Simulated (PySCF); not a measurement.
# NdH4O4−: ligand-field states

Aim: compute the ligand-field states of NdH4O4−.

Programs: PySCF 2.14.0, with routines of our own; each step states its level. All values are computed. Atoms count from 0.

### Step 1. The starting structure

9 atoms, charge -1, states of the metal's open shell are computed; geometry from: model geometry, bond lengths from ionic radii.

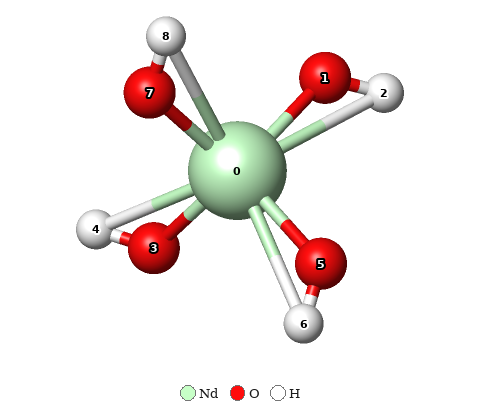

The starting geometry (neodymium light green, oxygen red, hydrogen white); sticks join atoms by distance alone.

### Step 2. Ligand-field states: state-averaged CASSCF in water

What the job is given:

```
{"job": {"kind": "lf", "basis": {"metal": "x2c-TZVPall", "ligand": "x2c-SVPall"}, "nevpt": false, "solvent": "water"}, "charge": -1, "metal": "Nd", "open_shell": "f3"}
Nd     0.000000     0.000000     0.000000
O      1.289223     1.289223     1.289223
H      1.035307     2.166678     1.600993
O     -1.289223    -1.289223     1.289223
H     -1.035307    -2.166678     1.600993
O     -1.289223     1.289223    -1.289223
H     -2.166678     1.035307    -1.600993
O      1.289223    -1.289223    -1.289223
H      2.166678    -1.035307    -1.600993
```

Method: state-averaged CASSCF of the metal f shell, state-interaction spin-orbit coupling.

Run with:

```bash
OMP_NUM_THREADS=1 python lf_run.py task.json out
```

One launch serves the whole session: the jobs run in the order shown.

What it wrote:

```text
basis functions 180, electrons 97, active (3e, 7o)
stage 1: DIIS on the effective Fock matrix, level shift 0.30
cycle   1  E = -9917.4697029846  dE = -9.917e+03  max|g| = 2.440e+00
cycle   2  E = -9920.7015630294  dE = -3.232e+00  max|g| = 1.838e+00
cycle   3  E = -9921.8163103020  dE = -1.115e+00  max|g| = 9.967e-01
cycle   4  E = -9922.0639017860  dE = -2.476e-01  max|g| = 1.112e-01
cycle   5  E = -9922.0867781129  dE = -2.288e-02  max|g| = 5.885e-02
cycle   6  E = -9922.0944318318  dE = -7.654e-03  max|g| = 1.979e-02
cycle   7  E = -9922.0955669979  dE = -1.135e-03  max|g| = 1.188e-02
cycle   8  E = -9922.0960932611  dE = -5.263e-04  max|g| = 6.537e-03
cycle   9  E = -9922.0962249888  dE = -1.317e-04  max|g| = 5.640e-03
cycle  10  E = -9922.0962619854  dE = -3.700e-05  max|g| = 8.887e-03
cycle  11  E = -9922.0962715750  dE = -9.590e-06  max|g| = 9.672e-03
cycle  12  E = -9922.0962683801  dE =  3.195e-06  max|g| = 1.068e-02
cycle  13  E = -9922.0962587426  dE =  9.638e-06  max|g| = 1.136e-02
cycle  14  E = -9922.0962443812  dE =  1.436e-05  max|g| = 1.215e-02
cycle  15  E = -9922.0962577270  dE = -1.335e-05  max|g| = 1.380e-02
cycle  16  E = -9922.0962322405  dE =  2.549e-05  max|g| = 1.207e-02
cycle  17  E = -9922.0961942634  dE =  3.798e-05  max|g| = 1.318e-02
cycle  18  E = -9922.0961235441  dE =  7.072e-05  max|g| = 1.639e-02
cycle  19  E = -9922.0960124252  dE =  1.111e-04  max|g| = 1.954e-02
cycle  20  E = -9922.0958120114  dE =  2.004e-04  max|g| = 2.529e-02
cycle  21  E = -9922.0954762350  dE =  3.358e-04  max|g| = 3.137e-02
cycle  22  E = -9922.0949052575  dE =  5.710e-04  max|g| = 4.044e-02
stage 2: quasi-Newton rotations from the point of smallest gradient
cycle  24  E = -9922.0963702852  dE = -1.453e-04  max|g| = 1.543e-03
cycle  25  E = -9922.0963880734  dE = -1.779e-05  max|g| = 1.699e-03
cycle  26  E = -9922.0963896424  dE = -1.569e-06  max|g| = 6.018e-04
cycle  27  E = -9922.0963898353  dE = -1.928e-07  max|g| = 6.537e-05
cycle  28  E = -9922.0963898444  dE = -9.124e-09  max|g| = 4.168e-05
cycle  29  E = -9922.0963898459  dE = -1.537e-09  max|g| = 4.793e-06
converged average energy = -9922.0963898459

 mult deg   label        CASSCF/cm-1   NEVPT2/cm-1
   4   2   4E                  0.0
   4   1   4A                 23.9
   4   1   4B                 41.3
   4   1   4A                 85.5
   4   1   4B                129.5
   4   2   4E                189.8
   4   1   4B                497.0
   4   1   4A                530.4
   4   2   4E                540.0
   4   1   4A                588.7
   4   1   4A              14040.6
   2   1   2B              14044.6
   2   2   2E              14051.1
   2   1   2A              14076.9
   2   1   2B              14102.9
   2   2   2E              14199.3
   2   1   2A              14224.7
   2   1   2B              14258.2
   2   2   2E              14276.6
   4   2   4E              14355.4
   4   1   4B              14371.3
   4   1   4B              14441.1
   4   1   4A              14466.4
   4   2   4E              14513.5
   2   1   2A              18636.6
   2   2   2E              18658.2
   2   1   2B              18715.7
   2   1   2A              18729.2
   2   2   2E              18758.5
   2   1   2B              18845.6
   2   1   2B              18856.6
   2   2   2E              21086.0
   2   1   2B              21093.1
   2   1   2A              21121.6
   2   1   2A              21150.5
   2   1   2B              21193.3
   2   2   2E              21215.8
   2   1   2A              21248.4
   2   2   2E              21293.6
   2   1   2A              21501.9
   2   2   2E              21505.8
   2   1   2B              21509.7
   4   1   4B              22208.6
   4   1   4A              22218.5
   4   2   4E              22228.8
   4   1   4B              22306.6
   4   1   4B              22360.1
   4   2   4E              22857.5
   4   1   4A              22975.3
   2   1   2B              25820.1
   2   2   2E              25866.3
   2   1   2B              25915.0
   2   1   2A              25928.4
   2   1   2A              25992.2
   2   2   2E              26004.8
   2   1   2A              33963.2
   2   1   2A              33995.8
   2   2   2E              34065.3
   2   1   2B              34068.4
   2   3   2T2             34290.2

spin-orbit levels / cm-1
      0.00  x2  4E 0.44 4B 0.20 4A 0.11
     96.12  x2  4E 0.35 4B 0.19 4B 0.18
    110.07  x2  4E 0.29 4A 0.15 4A 0.13
    194.84  x2  4E 0.31 4E 0.13 4A 0.12
    441.06  x2  4E 0.37 4B 0.22 4A 0.19
   1976.96  x2  4E 0.22 4B 0.22 4E 0.18
   2008.48  x2  4E 0.27 4E 0.26 4B 0.17
   2021.16  x2  4B 0.22 4E 0.19 4E 0.17
   2076.74  x2  4E 0.18 4A 0.15 4B 0.15
   2210.14  x2  4E 0.26 4B 0.22 4E 0.17
   2235.00  x2  4E 0.33 4A 0.16 4B 0.13
   4032.60  x2  4E 0.33 4E 0.33 4B 0.16
   4033.37  x2  4B 0.24 4E 0.17 4A 0.13
   4082.53  x2  4B 0.25 4A 0.12 4A 0.12
   4086.25  x2  4E 0.31 4E 0.24 4B 0.12
   4254.97  x2  4A 0.25 4E 0.18 4B 0.12
   4298.21  x2  4B 0.29 4A 0.18 4E 0.16
   4307.71  x2  4E 0.51 4A 0.10 4B 0.08
   6115.60  x2  4E 0.50 4A 0.19 4B 0.10
   6137.39  x2  4E 0.39 4B 0.18 4B 0.18
   6177.56  x2  4E 0.34 4A 0.20 4A 0.18
   6206.76  x2  4E 0.44 4B 0.24 4B 0.10
   6496.24  x2  4B 0.22 4E 0.21 4A 0.18
   6507.68  x2  4E 0.43 4A 0.20 4B 0.11
   6534.95  x2  4A 0.24 4A 0.21 4B 0.20
   6547.50  x2  4E 0.47 4A 0.24 4B 0.10
  15367.52  x2  2E 0.44 2A 0.30 2A 0.07
  15414.12  x2  2B 0.23 2B 0.21 4A 0.11
  15472.64  x2  4E 0.21 2E 0.20 2B 0.16
  15494.10  x2  2E 0.25 2B 0.13 4E 0.12
```

Wall time 21 s (1 thread of Intel Xeon 6975P-C, shared host); peak memory 0.51 GiB.

From this job:

```
             quantity     value
spin-orbit constant ζ  917 cm⁻¹
```

Powder susceptibility:

```
T (K)  χT (cm³ K/mol)  μ(eff)
    2           0.401    1.79
    5           0.444    1.89
   10           0.517    2.03
   20           0.662    2.30
   30           0.803    2.53
   50           1.041    2.88
   75           1.227    3.13
  100           1.333    3.26
  150           1.445    3.40
  200           1.507    3.47
  250           1.548    3.52
  300           1.578    3.55
```

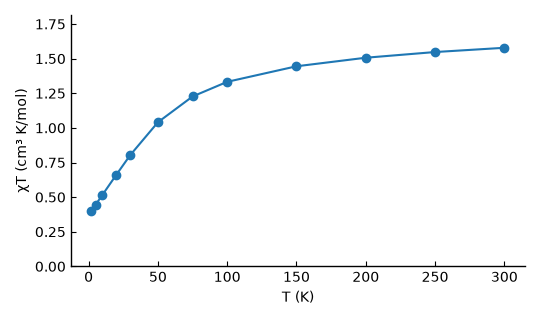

χT against temperature.

### Step 3. Ligand-field states: state-averaged CASSCF (shift 0.1) in water

The job, as its differences from that of step 2:

```diff
@@ -1,2 +1,2 @@
-{"job": {"kind": "lf", "basis": {"metal": "x2c-TZVPall", "ligand": "x2c-SVPall"}, "nevpt": false, "solvent": "water"}, "charge": -1, "metal": "Nd", "open_shell": "f3"}
+{"job": {"kind": "lf", "basis": {"metal": "x2c-TZVPall", "ligand": "x2c-SVPall"}, "nevpt": false, "solvent": "water", "shift": 0.1}, "charge": -1, "metal": "Nd", "open_shell": "f3"}
 Nd     0.000000     0.000000     0.000000
```

Method: state-averaged CASSCF of the metal f shell, state-interaction spin-orbit coupling.

What it wrote:

```text
basis functions 180, electrons 97, active (3e, 7o)
stage 1: DIIS on the effective Fock matrix, level shift 0.10
cycle   1  E = -9917.4697029846  dE = -9.917e+03  max|g| = 2.440e+00
cycle   2  E = -9919.3108702175  dE = -1.841e+00  max|g| = 2.070e+00
cycle   3  E = -9920.5379456780  dE = -1.227e+00  max|g| = 1.633e+00
cycle   4  E = -9921.9736464017  dE = -1.436e+00  max|g| = 2.296e-01
cycle   5  E = -9921.3000886695  dE =  6.736e-01  max|g| = 1.054e+00
cycle   6  E = -9921.6151541673  dE = -3.151e-01  max|g| = 7.339e-01
cycle   7  E = -9922.0427430066  dE = -4.276e-01  max|g| = 1.922e-01
cycle   8  E = -9922.0267640798  dE =  1.598e-02  max|g| = 3.495e-01
cycle   9  E = -9920.4025415628  dE =  1.624e+00  max|g| = 1.723e+00
cycle  10  E = -9907.7085034671  dE =  1.269e+01  max|g| = 6.608e+00
cycle  11  E = -9894.7861826371  dE =  1.292e+01  max|g| = 8.545e+00
cycle  12  E = -9885.8617194856  dE =  8.924e+00  max|g| = 1.032e+01
cycle  13  E = -9881.6644005926  dE =  4.197e+00  max|g| = 7.518e+00
cycle  14  E = -9880.6823086292  dE =  9.821e-01  max|g| = 6.230e+00
cycle  15  E = -9885.2191479763  dE = -4.537e+00  max|g| = 7.965e+00
stage 2: quasi-Newton rotations from the point of smallest gradient
cycle  17  E = -9922.0910746082  dE = -4.833e-02  max|g| = 6.052e-02
cycle  18  E = -9922.0958724586  dE = -4.798e-03  max|g| = 2.708e-02
cycle  19  E = -9922.0963608590  dE = -4.884e-04  max|g| = 3.331e-03
cycle  20  E = -9922.0963850882  dE = -2.423e-05  max|g| = 3.108e-03
cycle  21  E = -9922.0963896635  dE = -4.575e-06  max|g| = 3.392e-04
cycle  22  E = -9922.0963898386  dE = -1.751e-07  max|g| = 4.564e-05
cycle  23  E = -9922.0963898455  dE = -6.956e-09  max|g| = 8.926e-06
converged average energy = -9922.0963898455

 mult deg   label        CASSCF/cm-1   NEVPT2/cm-1
   4   2   4E                  0.0
   4   1   4A                 23.8
   4   1   4B                 41.3
   4   1   4A                 85.5
   4   1   4B                129.5
   4   2   4E                189.8
   4   1   4B                497.0
   4   1   4A                530.4
   4   2   4E                539.9
   4   1   4A                588.6
   4   1   4A              14040.6
   2   1   2B              14044.5
   2   2   2E              14051.0
   2   1   2A              14076.9
   2   1   2B              14102.9
   2   2   2E              14199.3
   2   1   2A              14224.7
   2   1   2B              14258.2
   2   2   2E              14276.6
   4   2   4E              14355.4
   4   1   4B              14371.3
   4   1   4B              14441.0
   4   1   4A              14466.4
   4   2   4E              14513.5
   2   1   2A              18636.5
   2   2   2E              18658.2
   2   1   2B              18715.7
   2   1   2A              18729.2
   2   2   2E              18758.5
   2   1   2B              18845.5
   2   1   2B              18856.6
   2   2   2E              21086.0
   2   1   2B              21093.1
   2   1   2A              21121.6
   2   1   2A              21150.5
   2   1   2B              21193.3
   2   2   2E              21215.7
   2   1   2A              21248.3
   2   2   2E              21293.6
   2   1   2A              21501.9
   2   2   2E              21505.7
   2   1   2B              21509.6
   4   1   4B              22208.6
   4   1   4A              22218.5
   4   2   4E              22228.7
   4   1   4B              22306.5
   4   1   4B              22360.1
   4   2   4E              22857.4
   4   1   4A              22975.3
   2   1   2B              25820.1
   2   2   2E              25866.3
   2   1   2B              25915.0
   2   1   2A              25928.4
   2   1   2A              25992.2
   2   2   2E              26004.8
   2   1   2A              33963.2
   2   1   2A              33995.8
   2   2   2E              34065.3
   2   1   2B              34068.4
   2   3   2T2             34290.2

spin-orbit levels / cm-1
      0.00  x2  4E 0.44 4B 0.20 4A 0.11
     96.10  x2  4E 0.35 4B 0.19 4B 0.18
    110.07  x2  4E 0.29 4A 0.15 4A 0.13
    194.83  x2  4E 0.31 4E 0.13 4A 0.12
    441.04  x2  4E 0.37 4B 0.22 4A 0.19
   1976.95  x2  4E 0.22 4B 0.22 4E 0.18
   2008.47  x2  4E 0.27 4E 0.26 4B 0.17
   2021.15  x2  4B 0.22 4E 0.19 4E 0.17
   2076.73  x2  4E 0.18 4A 0.15 4B 0.15
   2210.12  x2  4E 0.26 4B 0.22 4E 0.17
   2234.98  x2  4E 0.33 4A 0.16 4B 0.13
   4032.59  x2  4E 0.33 4E 0.33 4B 0.16
   4033.36  x2  4B 0.24 4E 0.17 4A 0.13
   4082.52  x2  4B 0.25 4A 0.12 4A 0.12
   4086.24  x2  4E 0.31 4E 0.24 4B 0.12
   4254.95  x2  4A 0.25 4E 0.18 4B 0.12
   4298.19  x2  4B 0.29 4A 0.18 4E 0.16
   4307.69  x2  4E 0.51 4A 0.10 4B 0.08
   6115.58  x2  4E 0.50 4A 0.19 4B 0.10
   6137.38  x2  4E 0.39 4B 0.18 4B 0.18
   6177.54  x2  4E 0.34 4A 0.20 4A 0.18
   6206.74  x2  4E 0.44 4B 0.24 4B 0.10
   6496.21  x2  4B 0.22 4E 0.21 4A 0.18
   6507.65  x2  4E 0.43 4A 0.20 4B 0.11
   6534.92  x2  4A 0.24 4A 0.21 4B 0.20
   6547.48  x2  4E 0.47 4A 0.24 4B 0.10
  15367.47  x2  2E 0.44 2A 0.30 2A 0.07
  15414.08  x2  2B 0.23 2B 0.21 4A 0.11
  15472.63  x2  4E 0.21 2E 0.20 2B 0.16
  15494.08  x2  2E 0.25 2B 0.13 4E 0.12
```

Wall time 15 s (1 thread of Intel Xeon 6975P-C, shared host); peak memory 0.52 GiB.

From this job:

```
             quantity     value
spin-orbit constant ζ  917 cm⁻¹
```

Powder susceptibility:

```
T (K)  χT (cm³ K/mol)  μ(eff)
    2           0.401    1.79
   20           0.662    2.30
  100           1.333    3.27
  300           1.578    3.55
```

### Step 4. Ligand-field states: state-averaged CASSCF (avg hs) in water

The job, as its differences from that of step 3:

```diff
@@ -1,2 +1,2 @@
-{"job": {"kind": "lf", "basis": {"metal": "x2c-TZVPall", "ligand": "x2c-SVPall"}, "nevpt": false, "solvent": "water", "shift": 0.1}, "charge": -1, "metal": "Nd", "open_shell": "f3"}
+{"job": {"kind": "lf", "basis": {"metal": "x2c-TZVPall", "ligand": "x2c-SVPall"}, "nevpt": false, "solvent": "water", "avg": "hs"}, "charge": -1, "metal": "Nd", "open_shell": "f3"}
 Nd     0.000000     0.000000     0.000000
```

With the program's defaults for keys left out, this is: state-averaged CASSCF of the metal f shell, state-interaction spin-orbit coupling.

What it wrote:

```text
basis functions 180, electrons 97, active (3e, 7o)
stage 1: DIIS on the effective Fock matrix, level shift 0.30
cycle   1  E = -9917.4902893639  dE = -9.917e+03  max|g| = 2.440e+00
cycle   2  E = -9920.7811683948  dE = -3.291e+00  max|g| = 1.833e+00
cycle   3  E = -9921.8934061591  dE = -1.112e+00  max|g| = 9.730e-01
cycle   4  E = -9922.1242619070  dE = -2.309e-01  max|g| = 1.053e-01
cycle   5  E = -9922.1419971867  dE = -1.774e-02  max|g| = 6.961e-02
cycle   6  E = -9922.1524252990  dE = -1.043e-02  max|g| = 3.602e-02
cycle   7  E = -9922.1510136343  dE =  1.412e-03  max|g| = 5.478e-02
cycle   8  E = -9922.1493222914  dE =  1.691e-03  max|g| = 6.453e-02
cycle   9  E = -9922.1456627260  dE =  3.660e-03  max|g| = 8.979e-02
cycle  10  E = -9922.1370287267  dE =  8.634e-03  max|g| = 1.237e-01
cycle  11  E = -9922.1172139994  dE =  1.981e-02  max|g| = 1.687e-01
cycle  12  E = -9922.0710924551  dE =  4.612e-02  max|g| = 2.952e-01
cycle  13  E = -9921.9661598999  dE =  1.049e-01  max|g| = 5.475e-01
cycle  14  E = -9921.6813476548  dE =  2.848e-01  max|g| = 7.820e-01
cycle  15  E = -9921.0352742861  dE =  6.461e-01  max|g| = 1.828e+00
stage 2: quasi-Newton rotations from the point of smallest gradient
cycle  17  E = -9922.1558889680  dE = -3.464e-03  max|g| = 2.571e-02
cycle  18  E = -9922.1565288670  dE = -6.399e-04  max|g| = 9.479e-03
cycle  19  E = -9922.1565831417  dE = -5.427e-05  max|g| = 1.320e-03
cycle  20  E = -9922.1565878916  dE = -4.750e-06  max|g| = 1.166e-03
cycle  21  E = -9922.1565885361  dE = -6.446e-07  max|g| = 2.051e-04
cycle  22  E = -9922.1565885670  dE = -3.091e-08  max|g| = 1.371e-05
cycle  23  E = -9922.1565885683  dE = -1.230e-09  max|g| = 3.445e-06
converged average energy = -9922.1565885683

 mult deg   label        CASSCF/cm-1   NEVPT2/cm-1
   4   2   4E                  0.0
   4   1   4A                 31.0
   4   1   4B                 41.0
   4   1   4A                 90.6
   4   1   4B                129.1
   4   2   4E                191.5
   4   1   4B                488.9
   4   1   4A                522.2
   4   2   4E                527.8
   4   1   4A                577.4
   4   1   4A              14191.7
   2   1   2B              14198.2
   2   2   2E              14204.7
   2   1   2A              14230.1
   2   1   2B              14255.0
   2   2   2E              14347.7
   2   1   2A              14372.4
   2   1   2B              14405.3
   2   2   2E              14423.6
   4   2   4E              14498.0
   4   1   4B              14516.9
   4   1   4B              14586.4
   4   1   4A              14610.0
   4   2   4E              14658.9
   2   1   2A              18840.4
   2   2   2E              18861.8
   2   1   2B              18912.1
   2   1   2A              18925.1
   2   2   2E              18952.7
   2   1   2B              19039.4
   2   1   2B              19049.8
   2   2   2E              21307.5
   2   1   2B              21314.5
   2   1   2A              21344.1
   2   1   2A              21372.0
   2   1   2B              21416.4
   2   2   2E              21438.0
   2   1   2A              21467.8
   2   2   2E              21519.6
   2   1   2A              21730.1
   2   2   2E              21732.9
   2   1   2B              21735.7
   4   1   4B              22434.6
   4   1   4A              22452.9
   4   2   4E              22458.8
   4   1   4B              22537.7
   4   1   4B              22592.8
   4   2   4E              23085.0
   4   1   4A              23203.5
   2   1   2B              26091.8
   2   2   2E              26140.3
   2   1   2B              26190.2
   2   1   2A              26200.3
   2   1   2A              26266.5
   2   2   2E              26280.1
   2   1   2A              34329.3
   2   1   2A              34362.0
   2   2   2E              34432.6
   2   1   2B              34435.2
   2   2   2E              34654.5

spin-orbit levels / cm-1
      0.00  x2  4E 0.45 4B 0.20 4A 0.10
     95.50  x2  4E 0.35 4B 0.19 4B 0.18
    109.73  x2  4E 0.28 4A 0.15 4A 0.14
    196.12  x2  4E 0.31 4E 0.13 4A 0.12
    432.00  x2  4E 0.38 4B 0.22 4A 0.19
   1995.42  x2  4E 0.22 4B 0.22 4E 0.18
   2027.54  x2  4E 0.27 4E 0.26 4B 0.17
   2039.78  x2  4B 0.22 4E 0.19 4E 0.17
   2096.26  x2  4E 0.18 4B 0.15 4A 0.15
   2224.92  x2  4E 0.26 4B 0.22 4E 0.18
   2249.08  x2  4E 0.33 4A 0.16 4A 0.13
   4073.19  x2  4E 0.33 4E 0.33 4B 0.16
   4073.85  x2  4B 0.24 4E 0.17 4A 0.13
   4123.73  x2  4B 0.25 4A 0.12 4A 0.12
   4128.04  x2  4E 0.31 4E 0.23 4B 0.12
   4290.46  x2  4A 0.23 4E 0.17 4B 0.12
   4334.86  x2  4B 0.29 4A 0.17 4E 0.16
   4343.68  x2  4E 0.51 4A 0.10 4B 0.08
   6180.89  x2  4E 0.50 4A 0.19 4B 0.11
   6202.76  x2  4E 0.39 4B 0.18 4B 0.18
   6243.75  x2  4E 0.34 4B 0.19 4A 0.19
   6272.91  x2  4E 0.44 4B 0.23 4A 0.09
   6553.20  x2  4B 0.21 4E 0.21 4A 0.18
   6562.59  x2  4E 0.42 4A 0.20 4B 0.11
   6594.06  x2  4A 0.23 4A 0.21 4B 0.20
   6603.98  x2  4E 0.47 4A 0.23 4B 0.11
  15535.79  x2  2E 0.43 2A 0.30 2A 0.07
  15580.07  x2  2B 0.22 2B 0.19 4A 0.12
  15634.77  x2  4E 0.22 2E 0.18 2B 0.14
  15656.93  x2  2E 0.28 2B 0.15 4E 0.09
```

Wall time 15 s (1 thread of Intel Xeon 6975P-C, shared host); peak memory 0.52 GiB.

In short:

```
             quantity     value
spin-orbit constant ζ  926 cm⁻¹
```

Powder susceptibility:

```
T (K)  χT (cm³ K/mol)  μ(eff)
    2           0.401    1.79
   20           0.666    2.31
  100           1.342    3.28
  300           1.585    3.56
```

### Step 5. Ligand field across the series

From the CASSCF states (cm⁻¹; the spread is that of the fitted one-electron ligand-field levels):

```
step    setting  ground state  next state  orbital spread    ζ  μ(eff), 300 K
   2   as given            4E    4A at 24            1066  917           3.55
   3  shift 0.1            4E    4A at 24            1066  917           3.55
   4     avg hs            4E    4A at 31            1067  926           3.56
```

### Step 6. Outcome

| quantity | value |
| --- | --- |
| spin-orbit constant ζ (step 2, state-averaged CASSCF in water) | 917 cm⁻¹ |
| ground multiplicity, μ(eff) at 300 K (step 2, 4 donors at 2.23 Å) | 4, 3.55 μB |
| ground multiplicity, μ(eff) at 300 K (step 3, 4 donors at 2.23 Å) | 4, 3.55 μB |
| ground multiplicity, μ(eff) at 300 K (step 4, 4 donors at 2.23 Å) | 4, 3.56 μB |

**Reading.** In step 2, χT goes from 0.40 at 2 K to 1.58 cm³ K/mol at 300 K, as higher levels fill or mix in.
